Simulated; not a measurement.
# Single-point calculation of EuFeAsF (part 1 of 3)

The run: single-point calculation of EuFeAsF (8 atoms in the cell). Method and program: DFT PBE, scalar-relativistic, plane waves, PAW, spin-polarised.

Figures and captions count atoms from 1; the log counts them from 0 in places.

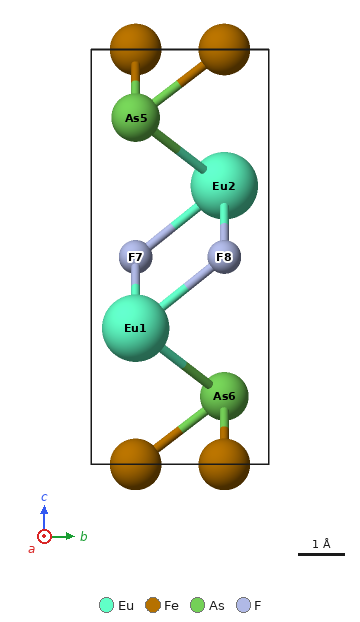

*The structure (ball-and-stick view of the cell of the calculation, along the a axis; atoms are numbered from 1 in the order of the input). An atom can appear more than once, as a periodic image.*

Near neighbours in the periodic cell (some may lie outside the picture): Eu has 4 As at 3.11 Å and 4 F at 2.48 Å; Fe has 4 As at 2.44 Å; As has 4 Eu at 3.11 Å and 4 Fe at 2.44 Å; F has 4 Eu at 2.48 Å.

### The input
```yaml
crystal:
  lattice:
    - [2.7347988713, -2.7348617082, 0.0]
    - [2.7347988713, 2.7348617082, 0.0]
    - [0.0, 0.0, 9.0478038912]
  atoms:
    - { symbol: Eu, position: [0.75, 0.25, 0.3283267317], spin: 7.0 }
    - { symbol: Eu, position: [0.25, 0.75, 0.6716732683], spin: -7.0 }
    - { symbol: Fe, position: [0.25, 0.25, 0.0], spin: 4.0 }
    - { symbol: Fe, position: [0.75, 0.75, 0.0], spin: -4.0 }
    - { symbol: As, position: [0.75, 0.25, 0.8360058181] }
    - { symbol: As, position: [0.25, 0.75, 0.1639941819] }
    - { symbol: F, position: [0.25, 0.25, 0.5] }
    - { symbol: F, position: [0.75, 0.75, 0.5] }
basis:
  ecutwfc: 420
  ecutrho_ratio: 4
kpoints:
  mp_grid: { grid: [8, 8, 4] }
hamiltonian:
  xc: pbe
scf:
  occupations: { method: gaussian, width: 0.05 }
  lower_state_search: "off"
output:
  forces: true
  stress: true
  eigenvalues: true
  populations: true
magnetization:
  spin_polarized: true
```

Machine: 4 threads of Intel Xeon @ 2.50GHz (Skylake/Cascade Lake), 176 GiB of memory available, shared host.

Launched with:
```bash
dft run input.yaml --threads 4 --pin off --max-ram 10240MiB --backend cpu --events-out ev --progress --plain --runs-dir out
```

### The program's output
```
Warning: 2 symmetry operations that the atoms keep within the bar at which the run's group was sought (crystal.symmetry.tolerance 1.0e-5, or twice it) were not taken beside the 2 unitary ones that the detection took (of a slab, those that keep its plane). If the more symmetric cell is meant, write the vectors of crystal.lattice to more decimals, or, with the positions in fractional coordinates, give it by lengths and angles (which lays the cell in the standard orientation, to which the deck's other Cartesian keys then refer), with the lengths that are meant to be equal typed equal, the angles likewise, and each angle that the symmetry fixes typed at its exact value (of a frozen-density pass: in the run whose state it reads). The detection then takes those 2 too, where the atoms keep them as a group. The lattice (crystal.lattice as typed, or as saved on a frozen-density pass laid at its state's geometry) misses each of them by more than the tolerance, the farthest off changing a squared length by the fraction 4.6e-5. The run does not impose them: its cell is that one, or, where this deck is also told that its lattice was moved onto its group, that cell laid onto the operations that were taken. If the cell is strained on purpose, what lies past the tolerance is rightly left out.
Eu: projections on atomic orbitals take those of the free atom [Kr 4d10] 4f7 5s2 5p6 5d0 6s2, of charge +0.00 (hamiltonian.pseudopotentials.projection_atoms); the dataset's partial waves leave at most 1.0e-3 of an orbital's norm unspanned inside its sphere
Engine: dft, x86_64-unknown-linux-gnu
Pseudopotentials: kind: paw
Pseudopotential: Eu, paw, valence charge 17, recommended cutoff 420 eV (normal), Eu.paw
Pseudopotential: Fe, paw, valence charge 16, recommended cutoff 420 eV (normal), Fe.paw
Pseudopotential: As, paw, valence charge 15, recommended cutoff 420 eV (normal), As.paw
Pseudopotential: F, paw, valence charge 7, recommended cutoff 420 eV (normal), F.paw
Functional definition: PBE
  parameter kappa = 0.804
  parameter beta = 0.06672455060314922
  exchange = pbe_x(kappa = kappa, mu = beta*pi^2/3)
  correlation = pbe_c(beta = beta)
Crystal: 8 atoms, lattice volume = 135.342 Å³
Basis set: ecut = 420 eV, 2687 PW (Γ), exchange–correlation on 54×54×128 points (8 copies of the dense FFT grid, shifted against one another)
Bands: 80, of which v1, the nominal top of the filled ones, is band 55 counted from 1 (54 counted from 0)
Symmetry: 2 space group operations
Space group: P2 (ITA 3), of the structure as read, at distance tolerance 5.1e-5 Å
Magnetic group: BNS 13.68 (UNI 75), of the structure as read, at distance tolerance 5.1e-5 Å
k-points: 102 of 256 (time reversal used)
Non-local potential: Eu, projectors of the file, l = 0: 3, l = 1: 2, l = 2: 2, l = 3: 3
Non-local potential: Fe, projectors of the file, l = 0: 3, l = 1: 2, l = 2: 3, l = 3: 1
Non-local potential: As, projectors of the file, l = 0: 2, l = 1: 2, l = 2: 3, l = 3: 1
Non-local potential: F, projectors of the file, l = 0: 2, l = 1: 2, l = 2: 1
PAW form: soft (Blöchl's): semilocal exchange-correlation on the pseudo side does not see the compensation charge
PAW one-centre angular grid: Eu, 590 points (default); XC on 64 Gauss nodes
PAW one-centre angular grid: Fe, 590 points (default); XC on 64 Gauss nodes
PAW one-centre angular grid: As, 590 points (default); XC on 64 Gauss nodes
PAW one-centre angular grid: F, 110 points (default); XC on 64 Gauss nodes
Initial density: superposition of atomic densities (chi_scale 0.1, normalization cell, long waves of neutral atoms (reshape's long-wave potential 7.59 eV rms, cloud 1.89 Å wide))
Starting moments: Σ|m| = 22 μB on 4 of 8 sites
Starting magnetic order: antiferromagnet; an inversion exchanges its spin sublattices: spin-degenerate at every k-point
Initial wavefunctions: pseudopotential atomic-orbital guess
Functional: x = pbe(κ = 0.804, μ = 0.2195149727645171), c = pbe(β = 0.06672455060314922)
```

The PBE single point behind this (8 atoms in its input) needed 3.9 min of wall time on 4 threads of Intel Xeon Platinum 8259CL (Skylake/Cascade Lake). The machine was shared with other jobs. The program was a development build.
